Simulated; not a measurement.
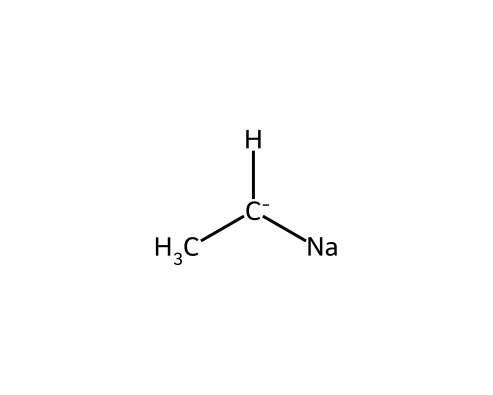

Figure made from data computed with an electronic-structure code.

Skeletal drawing of a molecule. The species has charge −1 and is a spin singlet.

Give its SMILES.

Answer. C[CH-][Na]

What is the molecular formula?

Answer. C2H4Na, charge -1.

An optimisation with PBE0-D4/def2-TZVPD gave a structure of which point group?

Answer. C1.

The PBE0-D4/def2-TZVPD relaxation behind this (7 atoms in its input) needed 21 s of wall time on 2 threads of Arm Neoverse V2. The host was shared, and the program was a development build.
